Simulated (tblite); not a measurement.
**[B3N3H6]+ ((HBNH)3 ring): levels of theory compared**

We compute a comparison of 3 runs (GFN2-xTB, GFN1-xTB, IPEA1-xTB) of [B3N3H6]+ ((HBNH)3 ring). Input form: a Python script.

Program for the calculation: tblite 0.8.0.

### Step 1. Starting point

The species is [B3N3H6]+ (12 atoms), meant as a doublet with charge +1. The shape is that of a GFN2-xTB optimisation. That shape belongs to the parent species and isn't relaxed for this state.

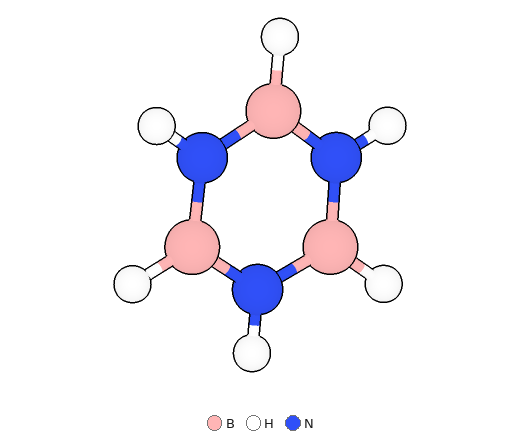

The structure, seen from a chosen angle (boron pink, hydrogen white, nitrogen blue).

### Step 2. Energy and forces at GFN2-xTB (run 1)

Input file xtb_job.py:

```python
"""GFN2-xTB energy and gradient"""
import json
import numpy as np
from tblite.interface import Calculator

symbols = ["B", "H", "N", "B", "H", "N", "B", "H", "N", "H", "H", "H"]
numbers = np.array([5, 1, 7, 5, 1, 7, 5, 1, 7, 1, 1, 1])
positions = np.array([  # bohr
    [-0.292473, 1.694612, -2.105325],
    [-0.531561, 3.078685, -3.825467],
    [-2.207257, 1.416576, -0.254282],
    [-1.984496, -0.232984, 1.843220],
    [-3.605843, -0.423507, 3.348821],
    [0.283686, -1.642285, 2.041074],
    [2.276988, -1.461420, 0.262237],
    [4.137007, -2.655594, 0.476362],
    [1.923779, 0.226087, -1.786547],
    [-3.803490, 2.441092, -0.438227],
    [0.488475, -2.831074, 3.516327],
    [3.315203, 0.389813, -3.078194],
])

xtb = Calculator("GFN2-xTB", numbers, positions, charge=1, uhf=1)
xtb.set("verbosity", 0)
xtb.set("accuracy", 0.1)
sp = xtb.singlepoint()

print(f"Total energy: {sp.get('energy') * 2625.4996:.8f} kJ/mol")
eps = np.atleast_2d(sp.get("orbital-energies")) * 27.211386
occ = np.atleast_2d(sp.get("orbital-occupations"))
filled = occ.sum(axis=0) if eps.shape[0] == 1 else occ[0]
homo = np.nonzero(filled > 0.5)[0].max()
print(f"HOMO {eps[0, homo]:.4f} eV")
if homo + 1 < eps.shape[1]:
    print(f"LUMO {eps[0, homo + 1]:.4f} eV, gap {eps[0, homo + 1] - eps[0, homo]:.4f} eV")
mu = sp.get("dipole") * 2.541746
print(f"|mu|: {np.linalg.norm(mu):.4f} D, components " + " ".join(f"{c:.4f}" for c in mu))
q = sp.get("charges")
g = sp.get("gradient")
print("atom     charge      dE/dx        dE/dy        dE/dz   (Eh/bohr)")
for i, s in enumerate(symbols):
    print(f"{s:<2}{i + 1:<3} {q[i]:9.4f} {g[i, 0]:12.7f} {g[i, 1]:12.7f} {g[i, 2]:12.7f}")
print(f"gradient norm {np.linalg.norm(g):.6f} Eh/bohr")
out = {k: np.asarray(sp.get(k)).tolist() for k in ("energy", "gradient", "charges", "dipole", "orbital-energies", "orbital-occupations")}
out.update(symbols=symbols, positions=(positions * 0.529177210903).tolist())
json.dump(out, open("results.json", "w"))
```

Command:

```bash
python xtb_job.py
```

Log:

```text
Total energy: -39976.54717266 kJ/mol
HOMO -16.3516 eV
LUMO -10.6371 eV, gap 5.7145 eV
|mu|: 0.0004 D, components 0.0001 -0.0003 -0.0001
atom     charge      dE/dx        dE/dy        dE/dz   (Eh/bohr)
B 1      0.2700   -0.0015053    0.0088292   -0.0109412
H 2      0.0586   -0.0000299    0.0001571   -0.0002068
N 3     -0.2133    0.0004430   -0.0002962    0.0000455
B 4      0.2700   -0.0103162   -0.0012216    0.0095879
H 5      0.0586   -0.0001968   -0.0000198    0.0001868
N 6     -0.2133   -0.0000641    0.0003648   -0.0003982
B 7      0.2700    0.0118498   -0.0076115    0.0013458
H 8      0.0586    0.0002135   -0.0001344    0.0000271
N 9     -0.2133   -0.0003815   -0.0000420    0.0003407
H 10     0.2180    0.0028296   -0.0018167    0.0003219
H 11     0.2180   -0.0003623    0.0020851   -0.0026171
H 12     0.2180   -0.0024797   -0.0002941    0.0023077
gradient norm 0.025205 Eh/bohr
```

It took 0.12 s on 1 thread of AMD EPYC 9R14 (Zen 4), shared host.

### Step 3. Energy and gradient at GFN1-xTB (run 2)

Input file job.py:

```python
import json
import numpy as np
from tblite.interface import Calculator

symbols = ["B", "H", "N", "B", "H", "N", "B", "H", "N", "H", "H", "H"]
numbers = np.array([5, 1, 7, 5, 1, 7, 5, 1, 7, 1, 1, 1])
positions = np.array([  # bohr
    [-0.292473, 1.694612, -2.105325],
    [-0.531561, 3.078685, -3.825467],
    [-2.207257, 1.416576, -0.254282],
    [-1.984496, -0.232984, 1.843220],
    [-3.605843, -0.423507, 3.348821],
    [0.283686, -1.642285, 2.041074],
    [2.276988, -1.461420, 0.262237],
    [4.137007, -2.655594, 0.476362],
    [1.923779, 0.226087, -1.786547],
    [-3.803490, 2.441092, -0.438227],
    [0.488475, -2.831074, 3.516327],
    [3.315203, 0.389813, -3.078194],
])

calculator = Calculator("GFN1-xTB", numbers, positions, charge=1, uhf=1)
calculator.set("accuracy", 0.1)
calculator.add("spin-polarization", 1.0)
res = calculator.singlepoint()

print(f"Energy: {res.get('energy') * 2625.4996:.8f} kJ/mol")
eps = np.atleast_2d(res.get("orbital-energies")) * 27.211386
occ = np.atleast_2d(res.get("orbital-occupations"))
filled = occ.sum(axis=0) if eps.shape[0] == 1 else occ[0]
homo = np.nonzero(filled > 0.5)[0].max()
print(f"HOMO {eps[0, homo]:.4f} eV")
if homo + 1 < eps.shape[1]:
    print(f"LUMO {eps[0, homo + 1]:.4f} eV, gap {eps[0, homo + 1] - eps[0, homo]:.4f} eV")
mu = res.get("dipole") * 2.541746
print(f"Dipole moment: {np.linalg.norm(mu):.4f} D, components " + " ".join(f"{c:.4f}" for c in mu))
q = res.get("charges")
g = res.get("gradient")
print("atom     charge      dE/dx        dE/dy        dE/dz   (Eh/bohr)")
for i, s in enumerate(symbols):
    print(f"{s:<2}{i + 1:<3} {q[i]:9.4f} {g[i, 0]:12.7f} {g[i, 1]:12.7f} {g[i, 2]:12.7f}")
print(f"gradient norm {np.linalg.norm(g):.6f} Eh/bohr")
out = {k: np.asarray(res.get(k)).tolist() for k in ("energy", "gradient", "charges", "dipole", "orbital-energies", "orbital-occupations")}
out.update(symbols=symbols, positions=(positions * 0.529177210903).tolist())
json.dump(out, open("results.json", "w"))
```

Command:

```bash
python job.py
```

Log:

```text
------------------------------------------------------------
  cycle        total energy    energy error   density error
------------------------------------------------------------
      1     -16.49387332459  -1.6718871E+01   4.8891777E-01
      2     -16.67057927562  -1.7670595E-01   2.4483041E-01
      3     -16.67031023862   2.6903700E-04   1.1761387E-01
      4     -16.66072485901   9.5853796E-03   6.9276722E-02
      5     -16.67135915736  -1.0634298E-02   3.1218733E-02
      6     -16.67186011603  -5.0095867E-04   2.4414111E-02
[... 11 lines of this table left out ...]
     18     -16.67369267223  -2.1138291E-10   2.6407770E-06
     19     -16.67369267225  -1.5479173E-11   3.2159063E-07
------------------------------------------------------------

 total:                                   0.010 sec
Energy: -43776.77344152 kJ/mol
HOMO -17.4558 eV
LUMO -11.3584 eV, gap 6.0974 eV
Dipole moment: 0.0002 D, components 0.0001 -0.0001 -0.0001
atom     charge      dE/dx        dE/dy        dE/dz   (Eh/bohr)
B 1      0.4245   -0.0005653    0.0034443   -0.0041938
H 2      0.0279    0.0006037   -0.0035341    0.0043695
N 3     -0.3725    0.0086253   -0.0055461    0.0009865
B 4      0.4245   -0.0039802   -0.0004810    0.0036896
H 5      0.0278    0.0041267    0.0004998   -0.0038123
N 6     -0.3725   -0.0011274    0.0064242   -0.0079826
[... 4 lines of this table left out ...]
H 11     0.2535   -0.0000713    0.0004239   -0.0005435
H 12     0.2535   -0.0005355   -0.0000774    0.0004870
gradient norm 0.022464 Eh/bohr
```

Wall time 0.12 s (1 thread of AMD EPYC 9R14 (Zen 4), shared host).

### Step 4. Energy and gradient at IPEA1-xTB (run 3)

Input file molecule.xyz:

```xyz
12
(HBNH)3 ring
B     -0.154770     0.896750    -1.114090
H     -0.281290     1.629170    -2.024350
N     -1.168030     0.749620    -0.134560
B     -1.050150    -0.123290     0.975390
H     -1.908130    -0.224110     1.772120
N      0.150120    -0.869060     1.080090
B      1.204930    -0.773350     0.138770
H      2.189210    -1.405280     0.252080
N      1.018020     0.119640    -0.945400
H     -2.012720     1.291770    -0.231900
H      0.258490    -1.498140     1.860760
H      1.754330     0.206280    -1.628910
```

Input file calc.py:

```python
import json
import numpy as np
from tblite.interface import Calculator
from tblite.interface import symbols_to_numbers

symbols = list(map(str, np.loadtxt("molecule.xyz", skiprows=2, usecols=0, dtype=str, ndmin=1)))
numbers = np.array(symbols_to_numbers(symbols))
positions = np.loadtxt("molecule.xyz", skiprows=2, usecols=(1, 2, 3), ndmin=2) / 0.5291772

tb = Calculator("IPEA1-xTB", numbers, positions, charge=1, uhf=1)
tb.set("accuracy", 0.1)
tb.add("spin-polarization", 1.0)
res = tb.singlepoint()

print(f"total energy: {res.get('energy') * 2625.4996:.8f} kJ/mol")
eps = np.atleast_2d(res.get("orbital-energies")) * 27.211386
occ = np.atleast_2d(res.get("orbital-occupations"))
filled = occ.sum(axis=0) if eps.shape[0] == 1 else occ[0]
homo = np.nonzero(filled > 0.5)[0].max()
print(f"HOMO {eps[0, homo]:.4f} eV")
if homo + 1 < eps.shape[1]:
    print(f"LUMO {eps[0, homo + 1]:.4f} eV, gap {eps[0, homo + 1] - eps[0, homo]:.4f} eV")
mu = res.get("dipole") * 2.541746
print(f"dipole: {np.linalg.norm(mu):.4f} D, components " + " ".join(f"{c:.4f}" for c in mu))
q = res.get("charges")
g = res.get("gradient")
print("atom     charge      dE/dx        dE/dy        dE/dz   (Eh/bohr)")
for i, s in enumerate(symbols):
    print(f"{s:<2}{i + 1:<3} {q[i]:9.4f} {g[i, 0]:12.7f} {g[i, 1]:12.7f} {g[i, 2]:12.7f}")
print(f"gradient norm {np.linalg.norm(g):.6f} Eh/bohr")
out = {k: np.asarray(res.get(k)).tolist() for k in ("energy", "gradient", "charges", "dipole", "orbital-energies", "orbital-occupations")}
out.update(symbols=symbols, positions=(positions * 0.529177210903).tolist())
json.dump(out, open("results.json", "w"))
```

Command:

```bash
python calc.py
```

Log:

```text
------------------------------------------------------------
  cycle        total energy    energy error   density error
------------------------------------------------------------
      1     -18.69888218245  -1.9044863E+01   4.5467758E-01
      2     -19.06543226546  -3.6655008E-01   2.7875173E-01
      3     -19.18891699286  -1.2348473E-01   1.7819190E-01
      4     -19.26308438006  -7.4167387E-02   3.7904190E-02
      5     -19.27190690568  -8.8225256E-03   1.2361348E-02
      6     -19.27109927097   8.0763470E-04   1.4377495E-02
[... 9 lines of this table left out ...]
     16     -19.27238142261  -5.3553251E-10   6.6619684E-06
     17     -19.27238142282  -2.0585489E-10   1.3646536E-06
------------------------------------------------------------

 total:                                   0.013 sec
total energy: -50599.62971666 kJ/mol
HOMO -18.7642 eV
LUMO -10.5944 eV, gap 8.1697 eV
dipole: 0.0005 D, components 0.0004 -0.0002 -0.0002
atom     charge      dE/dx        dE/dy        dE/dz   (Eh/bohr)
B 1      0.1133    0.0016148   -0.0089567    0.0113135
H 2      0.1102    0.0011780   -0.0069330    0.0085602
N 3     -0.1503    0.0045851   -0.0029421    0.0005255
B 4      0.1133    0.0106023    0.0012177   -0.0098663
H 5      0.1102    0.0080943    0.0009845   -0.0074730
N 6     -0.1503   -0.0006489    0.0033555   -0.0042915
[... 4 lines of this table left out ...]
H 11     0.2601   -0.0017999    0.0105501   -0.0130763
H 12     0.2601   -0.0123909   -0.0014995    0.0114593
gradient norm 0.044146 Eh/bohr
```

Wall time 0.14 s (1 thread of AMD EPYC 9R14 (Zen 4), shared host).

### Step 5. The series

```
run      level  spin polarization  energy (Eh)  HOMO energy (eV)  LUMO energy (eV)  largest force (eV/Å)  wall time
  1   GFN2-xTB                  –   -15.226263            -16.35            -10.64                 0.728     0.12 s
  2   GFN1-xTB                  1   -16.673693            -17.46            -11.36                 0.530     0.12 s
  3  IPEA1-xTB                  1   -19.272381            -18.76            -10.59                 0.871     0.14 s
```

### Step 6. What came out

| quantity | value |
| --- | --- |
| run 3: total energy | -19.27238 Eh |
| run 3: HOMO energy (α spin) | -18.76 eV |
| run 3: LUMO energy (α spin) | -10.59 eV |
| run 3: largest force on an atom | 0.871 eV/Å |

All runs together took 0.38 s, the longest 0.14 s.
